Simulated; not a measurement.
# Hf3Si2N: one candidate of a structure search

Where does this trial cell of Hf3Si2N go when cell and atoms are let free?

Program: an electronic-structure code. Level of theory: DFT PBE, scalar-relativistic, plane waves, PAW. These are calculated values, not measurements.

**1. The structure to begin with**

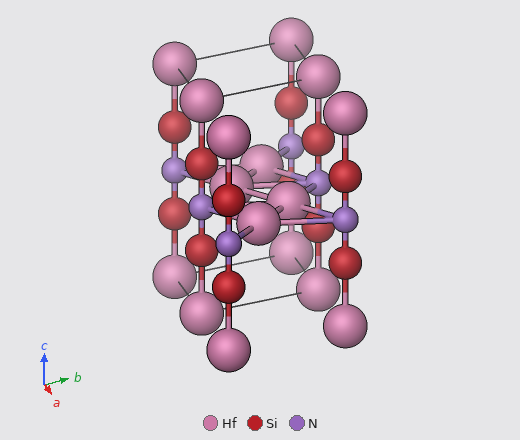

Start, viewed slightly off an axis; hafnium pink, silicon red, nitrogen purple. 2×1×1 cells are drawn. Atoms on the faces are drawn again on the opposite ones.

Structure file:

```xyz
6
Lattice="4.6158 0.0000 0.0000 -2.3079 3.9974 0.0000 0.0000 0.0000 6.6349" Properties=species:S:1:pos:R:3 pbc="T T T"
Hf    0.0000    2.6649    3.3174
Hf    2.3079    1.3325    3.3174
Hf    0.0000    0.0000    0.0000
Si    0.0000    0.0000    4.6689
Si    0.0000    0.0000    1.9659
N     0.0000    0.0000    3.3174
```

The cell is invented: random cell by space group and Wyckoff sites (P6/mmm, No. 191). Lengths come from tabulated atomic sizes and are only a guess.

**2. Probe: one point on a coarse mesh**

Input file input.yaml:

```yaml
crystal:
  lattice:
    - [4.61579773, 0.0, 0.0]
    - [-2.30789887, 3.9973981, 0.0]
    - [0.0, 0.0, 6.63485253]
  atoms:
    - { symbol: Hf, position: [0.33333333, 0.66666667, 0.5] }
    - { symbol: Hf, position: [0.66666667, 0.33333333, 0.5] }
    - { symbol: Hf, position: [0.0, 0.0, 0.0] }
    - { symbol: Si, position: [0.0, 0.0, 0.70369769] }
    - { symbol: Si, position: [0.0, 0.0, 0.29630231] }
    - { symbol: "N", position: [0.0, 0.0, 0.5] }
basis:
  ecutwfc: 420
kpoints:
  mp_grid: { grid: [6, 6, 4] }
hamiltonian:
  xc: pbe
scf:
  occupations: { method: gaussian, width: 0.1 }
  lower_state_search: "off"
output:
  forces: true
  stress: true
  eigenvalues: true
```

Command:

```bash
> dft run input.yaml --threads 1 --pin off --max-ram 2560MiB --backend cpu --events-out ev --progress --plain --runs-dir out
```

Standard output (excerpt; [...] marks lines left out):

```text
Warning: RAYON_NUM_THREADS=1 ignored (pool sized by the plan → 1); use --threads N
[...]
Pseudopotentials: kind: paw
Pseudopotential: Hf, paw, valence charge 26, recommended cutoff 420 eV (normal), Hf.paw
Pseudopotential: Si, paw, valence charge 4, recommended cutoff 420 eV (normal), Si.paw
Pseudopotential: N, paw, valence charge 5, recommended cutoff 420 eV (normal), N.paw
Functional definition: PBE
[...]
Crystal: 6 atoms, lattice volume = 122.421 Å³
Basis set: ecut = 420 eV, 2405 PW (Γ), exchange–correlation on 64×64×90 points (8 copies of the dense FFT grid, shifted against one another)
Bands: 55, of which v1, the nominal top of the filled ones, is band 46 counted from 1 (45 counted from 0)
Symmetry: 24 space group operations
[...]
SCF converged after 10 iterations
Free energy (F): -48801.230892 eV
[...]
E sigma→0 (E₀):  -48801.214454 eV
Entropy (-TS):   -0.032877 eV (-5.479 meV/atom)
Fermi energy:    13.077807 eV
[...]
--- Forces (eV/Å), atoms counted from 1 ---
  atom   1  Hf    -0.00000000    -0.00000000     0.00000000
  atom   2  Hf     0.00000000     0.00000000     0.00000000
  atom   3  Hf    -0.00000000     0.00000000     0.00000000
  atom   4  Si     0.00000000    -0.00000000    14.26910473
  atom   5  Si     0.00000000    -0.00000000   -14.26910473
  atom   6  N     -0.00000000    -0.00000000     0.00000000
[...]
--- Stress (GPa, compression-positive) ---
        6.889684       0.000000       0.000000
       -0.000000       6.889684       0.000000
        0.000000       0.000000     147.116448
  P = ⅓ Tr σ = 53.6319 GPa (536.319 kbar)
--- Band table (eV; the first three rows and the last of 21) ---
[...]
```

Run time: 21 s. Hardware: 1 thread of Intel Xeon at 2.50GHz (Skylake/Cascade Lake), shared host; peak memory 0.46 GiB.

From the probe: pressure 53.6 GPa, largest force 14.27 eV/Å, gap on this mesh none (metal). A cheap, loose relaxation comes first.

(Part 1 of 3 ends here.)
